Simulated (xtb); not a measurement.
**Energy and gradient calculation of C3H6Zn**

- system: C3H6Zn, SMILES C=[CH][Zn][CH3]
- method: GFN1-xTB (xtb 6.7.1)

The geometry comes from this level: GFN2-xTB.

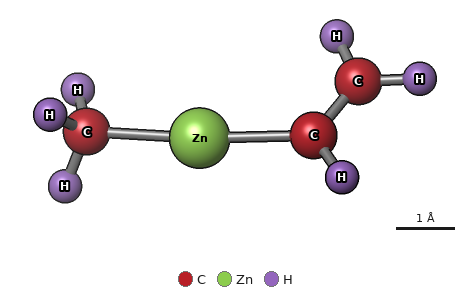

*The structure as given in the input (ball-and-stick view, seen at a tilt). Sticks mark near contacts.*

## The input (geom.xyz)
```
10
C3H6Zn
C     -0.40818     2.01865    -1.23139
C      0.34886     0.93822    -1.34877
Zn     0.30054    -0.51975     0.05259
C      0.09694    -1.88064     1.55919
H     -0.40729     2.81334    -1.97141
H     -1.07365     2.18166    -0.39445
H      0.97556     0.89267    -2.23543
H     -0.73999    -1.63490     2.20644
H     -0.07614    -2.88294     1.17849
H      0.98336    -1.92630     2.18473
```

## File input.inp
```
$chrg 0
$spin 0
$end
```

Launched with:
```bash
xtb geom.xyz --gfn 1 --json -I input.inp --grad | tee geom.out
```

## Log
```
* xtb version 6.7.1
   ID    Z sym.   atoms
    1    6 C      1, 2, 4
    2   30 Zn     3
    3    1 H      5-10

           -------------------------------------------------
          |                Calculation Setup                |
           -------------------------------------------------

          program call               : xtb geom.xyz --gfn 1 --json -I input.inp --grad
          coordinate file            : geom.xyz
          omp threads                :                     1

           -------------------------------------------------
          |                 G F N 1 - x T B                 |
           -------------------------------------------------

      * Hamiltonian:
        H0-scaling (s, p, d)           1.850000    2.250000    2.000000
        zeta-weighting                 0.000000
      * Dispersion:
        s8                             2.400000
        a1                             0.630000
        a2                             5.000000
        s9                             0.000000
      * Repulsion:
        kExp                           1.500000
        rExp                           1.000000
      * Coulomb:
        alpha                          2.000000
        third order                    atomic
        anisotropic                    false
      * Halogen bond correction:
        rad-scale                      1.300000
        damping                        0.440000

          ...................................................
          :                      SETUP                      :
          :.................................................:
          :  # basis functions                  28          :
          :  # atomic orbitals                  28          :
          :  # shells                           20          :
          :  # electrons                        20          :
          :  # halogen bonds                     0          :
          :  max. iterations                   250          :
          :  Hamiltonian                  GFN1-xTB          :
          :  restarted?                      false          :
          :  GBSA solvation                  false          :
          :  PC potential                    false          :
          :  electronic temp.          300.0000000     K    :
          :  accuracy                    1.0000000          :
          :  -> integral cutoff          0.2500000E+02      :
          :  -> integral neglect         0.1000000E-07      :
          :  -> SCF convergence          0.1000000E-05 Eh   :
          :  -> wf. convergence          0.2000000E-04 e    :
          :  Broyden damping             0.4000000          :
          :  net charge                          0          :
          :  unpaired electrons                  0          :
          ...................................................

 iter      E             dE          RMSdq      gap      omega  full diag
   1    -10.4059223 -0.104059E+02  0.814E+00    4.19       0.0  T
   2    -10.4346439 -0.287216E-01  0.492E+00    3.78       1.0  T
   3    -10.4319763  0.266756E-02  0.941E-01    4.08       1.0  T
   4    -10.4360430 -0.406664E-02  0.202E-01    3.85       1.0  T
   5    -10.4363796 -0.336652E-03  0.511E-02    3.89       1.0  T
   6    -10.4363857 -0.606164E-05  0.102E-02    3.89       3.1  T
   7    -10.4363860 -0.335332E-06  0.238E-03    3.89      13.3  T
   8    -10.4363860 -0.144980E-07  0.362E-04    3.89      87.5  T
   9    -10.4363860 -0.190676E-09  0.182E-04    3.89     174.0  T
  10    -10.4363860 -0.177129E-09  0.163E-05    3.89    1938.9  T

   *** convergence criteria satisfied after 10 iterations ***

         #    Occupation            Energy/Eh            Energy/eV
      -------------------------------------------------------------
         1        2.0000           -0.6212354             -16.9047
       ...           ...                  ...                  ...
         4        2.0000           -0.5312781             -14.4568
         5        2.0000           -0.4940711             -13.4444
         6        2.0000           -0.4939743             -13.4417
         7        2.0000           -0.4890803             -13.3086
         8        2.0000           -0.4603370             -12.5264
         9        2.0000           -0.4318798             -11.7520
        10        2.0000           -0.3779302             -10.2840 (HOMO)
        11                         -0.2350553              -6.3962 (LUMO)
        12                         -0.2082743              -5.6674
        13                         -0.1685383              -4.5862
        14                         -0.1442269              -3.9246
        15                         -0.1038344              -2.8255
       ...                                ...                  ...
        28                          0.7652270              20.8229
      -------------------------------------------------------------
                  HL-Gap            0.1428749 Eh            3.8878 eV
             Fermi-level           -0.3064928 Eh           -8.3401 eV

 SCC (total)                   0 d,  0 h,  0 min,  0.005 sec
 SCC setup                      ...        0 min,  0.000 sec (  1.526%)
 Dispersion                     ...        0 min,  0.000 sec (  0.697%)
 classical contributions        ...        0 min,  0.000 sec (  0.162%)
 integral evaluation            ...        0 min,  0.001 sec ( 20.998%)
 iterations                     ...        0 min,  0.002 sec ( 33.385%)
 molecular gradient             ...        0 min,  0.002 sec ( 40.522%)
 printout                       ...        0 min,  0.000 sec (  2.461%)

         :::::::::::::::::::::::::::::::::::::::::::::::::::::
         ::                     SUMMARY                     ::
         :::::::::::::::::::::::::::::::::::::::::::::::::::::
         :: total energy             -10.278947151630 Eh    ::
         :: gradient norm              0.009624686314 Eh/a0 ::
         :: HOMO-LUMO gap              3.887823094324 eV    ::
         ::.................................................::
         :: SCC energy               -10.436386016375 Eh    ::
         :: -> electrostatic           0.005846523122 Eh    ::
         :: repulsion energy           0.159941480461 Eh    ::
         :: dispersion energy         -0.002502615717 Eh    ::
         :: halogen bond corr.         0.000000000000 Eh    ::
         :: add. restraining           0.000000000000 Eh    ::
         :: total charge              -0.000000000000 e     ::
         :::::::::::::::::::::::::::::::::::::::::::::::::::::

           -------------------------------------------------
          |                Property Printout                |
           -------------------------------------------------

    * Orbital Energies and Occupations

         #    Occupation            Energy/Eh            Energy/eV
      -------------------------------------------------------------
         1        2.0000           -0.6212354             -16.9047
         2        2.0000           -0.5986510             -16.2901
         3        2.0000           -0.5694292             -15.4950
         4        2.0000           -0.5312781             -14.4568
         5        2.0000           -0.4940711             -13.4444
         6        2.0000           -0.4939743             -13.4417
         7        2.0000           -0.4890803             -13.3086
         8        2.0000           -0.4603370             -12.5264
         9        2.0000           -0.4318798             -11.7520
        10        2.0000           -0.3779302             -10.2840 (HOMO)
        11                         -0.2350553              -6.3962 (LUMO)
        12                         -0.2082743              -5.6674
        13                         -0.1685383              -4.5862
        14                         -0.1442269              -3.9246
        15                         -0.1038344              -2.8255
        16                         -0.0896614              -2.4398
        17                         -0.0628230              -1.7095
        18                         -0.0406080              -1.1050
        19                         -0.0141382              -0.3847
        20                          0.0049535               0.1348
        21                          0.2583409               7.0298
       ...                                ...                  ...
        28                          0.7652270              20.8229
      -------------------------------------------------------------
                  HL-Gap            0.1428749 Eh            3.8878 eV
             Fermi-level           -0.3064928 Eh           -8.3401 eV

  Mulliken/CM5 charges         n(s)   n(p)   n(d)
     1     -0.04373 -0.14919   1.042  3.002  0.000
     2     -0.18527 -0.27825   1.127  3.058  0.000
     3      0.32080  0.39620   1.215  0.464  0.000
     4     -0.26773 -0.44815   1.017  3.251  0.000
     5      0.01961  0.07167   0.980  0.000  0.000
     6      0.01470  0.06738   0.985  0.000  0.000
     7      0.02672  0.07961   0.973  0.000  0.000
     8      0.03890  0.08749   0.961  0.000  0.000
     9      0.03793  0.08653   0.962  0.000  0.000
    10      0.03809  0.08671   0.962  0.000  0.000

Wiberg/Mayer (AO) data.
largest (>0.10) Wiberg bond orders for each atom

 ---------------------------------------------------------------------------
     #   Z sym  total        # sym  WBO       # sym  WBO       # sym  WBO
 ---------------------------------------------------------------------------
     1   6      3.997 --     2      1.978     5      0.966     6      0.966
     2   6      3.918 --     1      1.978     7      0.957     3      0.738
                             4      0.232
     3  30      1.778 --     4      0.786     2      0.738
     4   6      3.916 --     9      0.960    10      0.960     8      0.958
                             3      0.786     2      0.232
     5   1      0.998 --     1      0.966
     6   1      1.013 --     1      0.966
     7   1      1.016 --     2      0.957
     8   1      1.002 --     4      0.958
     9   1      1.002 --     4      0.960
    10   1      1.002 --     4      0.960
 ---------------------------------------------------------------------------

Topologies differ in total number of bonds
Writing topology from bond orders to xtbtopo.mol

 dipole moment from electron density (au)
     X       Y       Z
   0.0382  -0.1056   0.0456  total (Debye):    0.308

           -------------------------------------------------
          | TOTAL ENERGY              -10.278947151630 Eh   |
          | GRADIENT NORM               0.009624686314 Eh/α |
          | HOMO-LUMO GAP               3.887823094324 eV   |
           -------------------------------------------------

------------------------------------------------------------------------
------------------------------------------------------------------------
 total:
 *  cpu-time:     0 d,  0 h,  0 min,  0.010 sec
 * ratio c/w:     1.000 speedup
 SCF:
 *  cpu-time:     0 d,  0 h,  0 min,  0.005 sec
 * ratio c/w:     1.000 speedup
```

## Standard error
```
normal termination of xtb
```

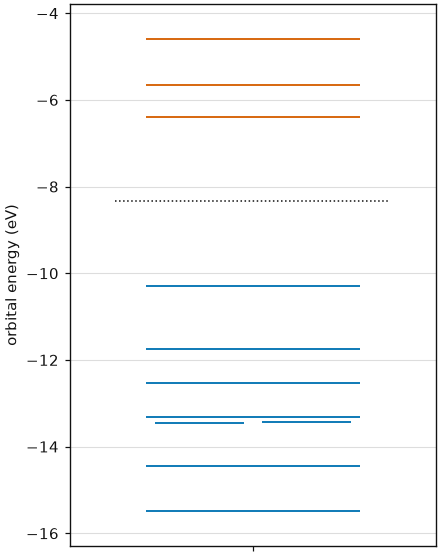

*Orbital energies near the frontier; the dotted line parts filled from empty levels, and levels within 0.02 eV of each other stand side by side.*

Highest filled −10.28 eV, lowest empty −6.40 eV, 3.88 eV apart.

## Key numbers

```json
{"quantity": "outcome", "value": "converged"}
{"quantity": "electrons treated", "value": "20"}
{"quantity": "total energy", "value": "−10.278947 hartree"}
{"quantity": "dispersion energy", "value": "−0.002503 hartree"}
{"quantity": "basis functions", "value": "28"}
{"quantity": "largest force", "value": "0.211 eV/Å"}
{"quantity": "HOMO", "value": "−10.28 eV"}
{"quantity": "LUMO", "value": "−6.40 eV"}
{"quantity": "dipole moment", "value": "0.31 D"}
{"quantity": "hardware", "value": "1 thread of Arm Neoverse V1, 24 GiB of memory available, shared host"}
{"quantity": "peak memory", "value": "0.07 GiB"}
```
